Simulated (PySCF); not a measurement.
**What a change does: excited-state calculation on C3H9NSi**

System: C3H9NSi, SMILES C=CC[SiH2]N.
Method of run 1: TDDFT PBE0/def2-SVPD, vertical, gas phase, core orbitals frozen in the response (PySCF 2.14.0).

The geometry comes from this level: PBE0-D3(BJ)/def2-SVP. Text and figures count atoms from 1; the logs count them from 0 in places.

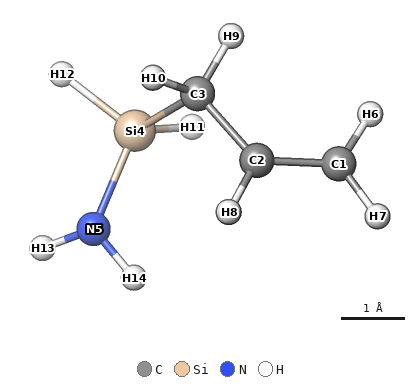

**Figure 1.** The input geometry (ball-and-stick view, seen at a tilt; atoms are numbered from 1 in the order of the input). Bond lengths as drawn: C–C 1.34 to 1.49 Å, C–H 1.09 to 1.10 Å, C–Si 1.89 Å, H–N 1.01 to 1.02 Å, H–Si 1.50 Å and N–Si 1.74 Å.

## Input file, run 1
```
{"job": {"kind": "uv", "xc": "PBE0", "basis": "def2-SVPD", "ip": true}, "charge": 0, "multiplicity": 1}
C      2.059506    -0.025193     1.055515
C      1.193844     0.546557     0.213164
C      0.546872    -0.110565    -0.960282
Si    -1.218118    -0.637281    -0.531303
N     -2.043710     0.706015     0.195515
H      2.403089    -1.055012     0.912969
H      2.460208     0.518209     1.914914
H      0.883228     1.581721     0.406052
H      1.106579    -1.005616    -1.278896
H      0.493046     0.581054    -1.817472
H     -1.113416    -1.867137     0.326449
H     -1.992903    -0.998815    -1.759262
H     -3.057651     0.713827     0.170951
H     -1.718159     1.040370     1.097005
```

The first line tells a small driver script what to run in PySCF; the rest is the geometry in Å.

Command:
```bash
OMP_NUM_THREADS=1 python <driver script> task.json out
```

Hardware: 1 CPU thread, shared host.

## Output (run 1)
```
coarse grid: 11528 points
cycle   1  E = -463.3317834139  dE =  2.088e-01  |g| = 4.728e-01  |ddm| = 4.746e+00
cycle   2  E = -463.2996065654  dE =  3.218e-02  |g| = 6.020e-01  |ddm| = 1.820e+00
cycle   3  E = -463.3864576263  dE = -8.685e-02  |g| = 5.850e-02  |ddm| = 9.788e-01
cycle   4  E = -463.3871498389  dE = -6.922e-04  |g| = 2.603e-02  |ddm| = 1.310e-01
cycle   5  E = -463.3873188789  dE = -1.690e-04  |g| = 4.761e-03  |ddm| = 3.947e-02
cycle   6  E = -463.3873233456  dE = -4.467e-06  |g| = 2.657e-03  |ddm| = 1.050e-02
final grid: 104896 points
cycle   7  E = -463.4434929129  dE = -1.765e-05  |g| = 7.657e-03  |ddm| = 7.439e-02
cycle   8  E = -463.4434784353  dE =  1.448e-05  |g| = 1.092e-02  |ddm| = 2.537e-02
cycle   9  E = -463.4435071629  dE = -2.873e-05  |g| = 1.107e-03  |ddm| = 1.492e-02
cycle  10  E = -463.4435074891  dE = -3.261e-07  |g| = 1.841e-04  |ddm| = 1.605e-03
cycle  11  E = -463.4435074965  dE = -7.422e-09  |g| = 9.582e-05  |ddm| = 5.011e-04
cycle  12  E = -463.4435074986  dE = -2.124e-09  |g| = 1.859e-05  |ddm| = 1.376e-04
cycle  13  E = -463.4435074987  dE = -9.936e-11  |g| = 2.525e-06  |ddm| = 4.434e-05
converged SCF energy = -463.4435074987

Static polarisability (au): isotropic 74.375, principal 63.944 68.512 90.670

Singlet excitations
state   eV       nm        f      main configurations
  1   6.0341    205.5   0.07719   H->L 0.67, H-1->L 0.21, H->L+1 0.08
  2   6.5276    189.9   0.03375   H-1->L 0.52, H->L+1 0.33
  3   6.6939    185.2   0.21614   H->L+1 0.44, H->L 0.22, H-1->L+1 0.19
  4   6.8324    181.5   0.00968   H->L+2 0.89
  5   7.1474    173.5   0.07469   H-1->L+1 0.54, H->L+3 0.22, H-1->L 0.10
  6   7.3987    167.6   0.01759   H->L+3 0.35, H-1->L+2 0.34, H->L+4 0.12
  7   7.4224    167.0   0.07009   H-1->L+2 0.35, H->L+3 0.33, H->L+4 0.11
  8   7.5987    163.2   0.02614   H->L+4 0.62, H-1->L+2 0.21, H->L+5 0.09
  9   7.6627    161.8   0.02708   H->L+5 0.79, H->L+4 0.10
 10   7.8437    158.1   0.00042   H-1->L+3 0.78, H->L+7 0.08

Triplet excitations (Tamm-Dancoff, eV): 4.1406 5.8535 6.4224 6.6895
Vertical ionisation energy (delta-SCF) = 8.8222 eV
```

The input of run 2 differs as follows (lines with − go, lines with + come):
```diff
-"basis": "def2-SVPD"
-"ip": true
+"basis": "6-31G*"
```

Predict how the results change.

The total energy of run 2 is 107.9 kcal/mol lower, which measures the change of settings and not a stability. The HOMO goes from −6.97 to −6.65 eV. The LUMO goes from 0.00 to 0.57 eV. The dipole moment goes from 0.81 to 1.01 D. The lowest excitation goes from 6.03 to 6.29 eV. The strongest computed line goes from 6.69 to 7.85 eV (the strongest in each run, whichever transition that is). Diffuse functions give room to the loosely bound empty orbitals, which lowers the LUMO. The number of SCF iterations is the same. The basis functions go from 176 to 92.

## Output (run 2)
```
coarse grid: 11528 points
cycle   1  E = -463.6057888919  dE =  2.618e-01  |g| = 5.040e-01  |ddm| = 3.170e+00
cycle   2  E = -463.5793908051  dE =  2.640e-02  |g| = 6.048e-01  |ddm| = 9.832e-01
cycle   3  E = -463.6673001970  dE = -8.791e-02  |g| = 5.990e-02  |ddm| = 5.756e-01
cycle   4  E = -463.6680547456  dE = -7.545e-04  |g| = 2.306e-02  |ddm| = 7.367e-02
cycle   5  E = -463.6681881353  dE = -1.334e-04  |g| = 4.205e-03  |ddm| = 2.347e-02
cycle   6  E = -463.6681916189  dE = -3.484e-06  |g| = 2.263e-03  |ddm| = 5.445e-03
final grid: 104896 points
cycle   7  E = -463.6155032218  dE = -1.464e-05  |g| = 7.907e-03  |ddm| = 1.524e-02
cycle   8  E = -463.6154921299  dE =  1.109e-05  |g| = 1.053e-02  |ddm| = 1.559e-02
cycle   9  E = -463.6155187057  dE = -2.658e-05  |g| = 1.140e-03  |ddm| = 8.811e-03
cycle  10  E = -463.6155190488  dE = -3.432e-07  |g| = 1.847e-04  |ddm| = 1.143e-03
cycle  11  E = -463.6155190561  dE = -7.294e-09  |g| = 9.723e-05  |ddm| = 2.461e-04
cycle  12  E = -463.6155190583  dE = -2.192e-09  |g| = 1.626e-05  |ddm| = 8.738e-05
cycle  13  E = -463.6155190584  dE = -7.265e-11  |g| = 3.556e-06  |ddm| = 2.130e-05
converged SCF energy = -463.6155190584

Static polarisability (au): isotropic 59.521, principal 45.629 56.242 76.694

Singlet excitations
state   eV       nm        f      main configurations
  1   6.2865    197.2   0.07961   H->L 0.64, H-1->L 0.27
  2   6.8942    179.8   0.13071   H-1->L 0.63, H->L 0.20, H->L+1 0.11
  3   7.2337    171.4   0.11095   H->L+1 0.59, H-1->L+1 0.26, H->L 0.10
  4   7.6345    162.4   0.04102   H->L+2 0.89
  5   7.8537    157.9   0.14904   H-1->L+1 0.55, H->L+1 0.20
  6   8.0893    153.3   0.01154   H-1->L+2 0.85
  7   8.2538    150.2   0.00290   H-2->L 0.55, H-3->L 0.18, H-4->L 0.13
  8   8.5256    145.4   0.00229   H-3->L 0.32, H-2->L 0.31, H->L+3 0.14
  9   8.6740    142.9   0.00047   H->L+3 0.44, H->L+4 0.27, H-3->L 0.14
 10   8.8168    140.6   0.01322   H->L+4 0.37, H->L+3 0.26, H-4->L 0.19

Triplet excitations (Tamm-Dancoff, eV): 4.1784 6.0366 6.9505 7.1513
```

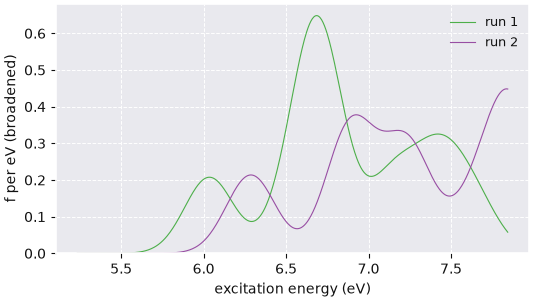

**Figure 2.** Absorption of the two runs from their computed states, each broadened by a Gaussian of 0.35 eV full width; the range ends where the shorter list of states ends.

## The two runs side by side

| quantity | run 1 | run 2 |
| --- | --- | --- |
| outcome | converged | converged |
| total energy (hartree) | −463.443507 | −463.615519 |
| HOMO (eV) | −6.97 | −6.65 |
| LUMO (eV) | 0.00 | 0.57 |
| dipole moment (D) | 0.81 | 1.01 |
| lowest excitation (eV) | 6.03 | 6.29 |
| SCF iterations | 13 | 13 |
| strongest computed line (eV) | 6.69 | 7.85 |
| basis functions | 176 | 92 |
| wall time (shared host) | 2 min | 17 s |

Hardware for the timed runs behind this: one thread of Arm Neoverse N1. The machines were shared with other jobs.
